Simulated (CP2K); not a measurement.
# MNDO run of CHBr3 (bromoform)

Aim: the energy difference between two shapes of CHBr3 (bromoform) at MNDO, from 2 runs. 

The results are computed with CP2K 2026.2.

4 further runs of the same task are left out: 1 that didn't finish, 3 set aside as unsound or not needed.

### Step 1. The structure to begin with

CHBr3 has 5 atoms, charge 0, and is taken as a singlet. As SMILES, `BrC(Br)Br`. Geometry: relaxed at GFN2-xTB.

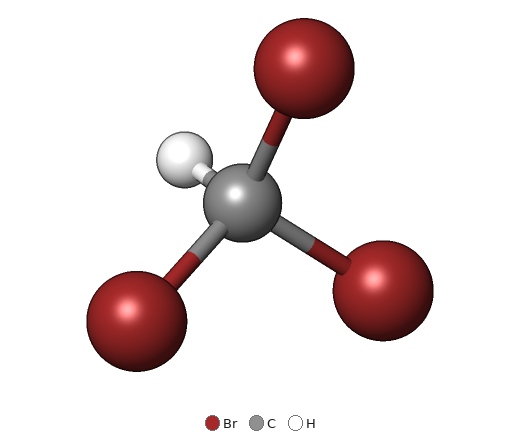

The structure, seen from a chosen angle (bromine red, carbon grey, hydrogen white).

### Step 2. A single-point energy at MNDO

Input file molecule.xyz:

```xyz
5

Br    -0.690080     0.290210     1.748470
C      0.082880     0.116210    -0.024530
Br     1.203800    -1.465220    -0.134150
Br    -1.305340     0.070370    -1.380830
H      0.708740     0.988430    -0.208960
```

Input file gas.inp:

```
&GLOBAL
   PROJECT gas
   RUN_TYPE ENERGY
   PRINT_LEVEL MEDIUM
&END GLOBAL

&FORCE_EVAL
   METHOD Quickstep
   &DFT
      CHARGE 0
      MULTIPLICITY 1
      &QS
         METHOD MNDO
         EPS_DEFAULT 1.0E-10
         &SE
            &COULOMB
               CUTOFF [angstrom] 50
               RC_RANGE [angstrom] 0
            &END COULOMB
            &EXCHANGE
               CUTOFF [angstrom] 50
               RC_RANGE [angstrom] 0
            &END EXCHANGE
         &END SE
      &END QS
      &POISSON
         PERIODIC NONE
         POISSON_SOLVER ANALYTIC
      &END POISSON
      &SCF
         SCF_GUESS ATOMIC
         EPS_SCF 1.0E-06
         MAX_SCF 80
         ADDED_MOS 2
         &DIAGONALIZATION
            ALGORITHM STANDARD
         &END DIAGONALIZATION
         &MIXING
            METHOD DIRECT_P_MIXING
            ALPHA 0.4
         &END MIXING
      &END SCF
      &PRINT
         &MOMENTS
            PERIODIC F
            REFERENCE COM
            MAX_MOMENT 1
         &END MOMENTS
         &MO ON
            ENERGIES T
            OCCUPATION_NUMBERS T
            NDIGITS 6
            &EACH
               QS_SCF 0
            &END EACH
            ADD_LAST NUMERIC
         &END MO
         &HIRSHFELD OFF
         &END HIRSHFELD
      &END PRINT
   &END DFT
   &SUBSYS
      &CELL
         ABC [angstrom] 10.5 10.5 11.1
         PERIODIC NONE
      &END CELL
      &TOPOLOGY
         COORD_FILE_NAME molecule.xyz
         COORD_FILE_FORMAT XYZ
         &CENTER_COORDINATES
         &END CENTER_COORDINATES
      &END TOPOLOGY
   &END SUBSYS
&END FORCE_EVAL
```

Command:

```console
$ OMP_NUM_THREADS=1 cp2k.psmp -i gas.inp > gas.out 2>&1
```

Standard output:

```text
CP2K| version string:                                       CP2K version 2026.2
[...]
 GLOBAL| Method name                                                        CP2K
[...]
 GLOBAL| Run type                                                         ENERGY
[...]
                             - Atoms:                                          5
[...]
                             - Spherical basis functions:                     17
[...]
 Number of electrons:                                                         26
[...]
     1 P_Mix/Diag. 0.40E+00    0.0     0.73609001       -40.8902617974 -4.09E+01
[...]
    19 DIIS/Diag.  0.74E-07    0.0     0.00000012       -43.5552064769 -1.72E-12
  *** SCF run converged in    19 steps ***
  Core-core repulsion energy [eV]:                           1342.38327254954538
  Core Hamiltonian energy [eV]:                             -1966.32674657954931
  Two-electron integral energy [eV]:                        -1122.50793673109047
  Electronic energy [eV]:                                   -2527.58071494509431
  Total energy [eV]:                                        -1185.19744239554916
  Atomic reference energy [eV]:                              1185.59912139288053
  Heat of formation [kcal/mol]:                                 9.26293846492761
[...]
 SE_DIPOLE| Moment [Debye]         -0.63283864      -0.88493596       0.18847307
 SE_DIPOLE| Derivative [a.u.]       0.00000000       0.00000000       0.00000000
 ENERGY| Total FORCE_EVAL ( QS ) energy [hartree]            -43.555206476938821
[...]
```

Wall time 1.5 s (1 thread of Intel Xeon Platinum 8259CL at 2.50GHz (Skylake/Cascade Lake), shared host); peak memory 0.19 GiB.

### Step 3. The distorted shape at the same level

Input file molecule.xyz:

```xyz
5

Br    -0.703418     0.268286     1.784284
C      0.096249     0.123136     0.037935
Br     1.207304    -1.462776    -0.165851
Br    -1.307794     0.073074    -1.402147
H      0.685318     0.999665    -0.178880
```

Input file job.inp:

```
&GLOBAL
    PROJECT job
    RUN_TYPE ENERGY
    PRINT_LEVEL MEDIUM
&END GLOBAL
&FORCE_EVAL
    METHOD Quickstep
    &DFT
        CHARGE 0
        MULTIPLICITY 1
        &QS
            METHOD MNDO
            EPS_DEFAULT 1.0E-10
            &SE
                &COULOMB
                    CUTOFF [angstrom] 50
                    RC_RANGE [angstrom] 0
                &END COULOMB
                &EXCHANGE
                    CUTOFF [angstrom] 50
                    RC_RANGE [angstrom] 0
                &END EXCHANGE
            &END SE
        &END QS
        &POISSON
            PERIODIC NONE
            POISSON_SOLVER ANALYTIC
        &END POISSON
        &SCF
            SCF_GUESS ATOMIC
            EPS_SCF 1.0E-06
            MAX_SCF 80
            ADDED_MOS 2
            &DIAGONALIZATION
                ALGORITHM STANDARD
            &END DIAGONALIZATION
            &MIXING
                METHOD DIRECT_P_MIXING
                ALPHA 0.4
            &END MIXING
        &END SCF
        &PRINT
            &MOMENTS
                PERIODIC F
                REFERENCE COM
                MAX_MOMENT 1
            &END MOMENTS
            &MO ON
                ENERGIES T
                OCCUPATION_NUMBERS T
                NDIGITS 6
                &EACH
                    QS_SCF 0
                &END EACH
                ADD_LAST NUMERIC
            &END MO
            &HIRSHFELD OFF
            &END HIRSHFELD
        &END PRINT
    &END DFT
    &SUBSYS
        &CELL
            ABC [angstrom] 10.5 10.5 11.2
            PERIODIC NONE
        &END CELL
        &TOPOLOGY
            COORD_FILE_NAME molecule.xyz
            COORD_FILE_FORMAT XYZ
            &CENTER_COORDINATES
            &END CENTER_COORDINATES
        &END TOPOLOGY
    &END SUBSYS
&END FORCE_EVAL
```

Command:

```console
$ OMP_NUM_THREADS=1 cp2k.psmp job.inp > job.out
```

Standard output:

```text
CP2K| version string:                                       CP2K version 2026.2
[...]
 GLOBAL| Method name                                                        CP2K
[...]
 GLOBAL| Run type                                                         ENERGY
[...]
                             - Atoms:                                          5
[...]
                             - Spherical basis functions:                     17
[...]
 Number of electrons:                                                         26
[...]
     1 P_Mix/Diag. 0.40E+00    0.0     0.74276114       -40.8994742910 -4.09E+01
[...]
    18 DIIS/Diag.  0.22E-06    0.0     0.00000052       -43.5485846241 -6.82E-12
  *** SCF run converged in    18 steps ***
  Core-core repulsion energy [eV]:                           1332.19078301531545
  Core Hamiltonian energy [eV]:                             -1966.60202461235372
  Two-electron integral energy [eV]:                        -1101.21202203555822
  Electronic energy [eV]:                                   -2517.20803563013260
  Total energy [eV]:                                        -1185.01725261481738
  Atomic reference energy [eV]:                              1185.59912139288053
  Heat of formation [kcal/mol]:                                13.41821385153549
[...]
 SE_DIPOLE| Moment [Debye]         -0.81172702      -0.90925548      -0.23115588
 SE_DIPOLE| Derivative [a.u.]       0.00000000       0.00000000       0.00000000
 ENERGY| Total FORCE_EVAL ( QS ) energy [hartree]            -43.548584624052481
[...]
```

Run time: 1.4 s. Hardware: 1 thread of Intel Xeon Platinum 8259CL at 2.50GHz (Skylake/Cascade Lake), shared host; peak memory 0.19 GiB.

### Step 4. Outcome

Level: MNDO.

| quantity | value |
| --- | --- |
| first shape: total energy | -43.55521 Eh |
| first shape: dipole moment | 1.10 D |
| first shape: HOMO energy | -11.98 eV |
| first shape: LUMO energy | -1.06 eV |
| first shape: HOMO–LUMO gap | 10.92 eV |
| first shape: heat of formation | 9.3 kcal/mol |
| distorted shape: total energy | -43.54858 Eh |
| distorted shape: dipole moment | 1.24 D |
| distorted shape: HOMO energy | -11.91 eV |
| distorted shape: LUMO energy | -1.21 eV |
| distorted shape: HOMO–LUMO gap | 10.70 eV |
| distorted shape: heat of formation | 13.4 kcal/mol |
| energy change with the atoms displaced | 0.180 eV |

With the atoms displaced the energy rises by 0.18 eV (4.2 kcal/mol). The first shape isn't relaxed at this level, so the change isn't measured from a minimum.
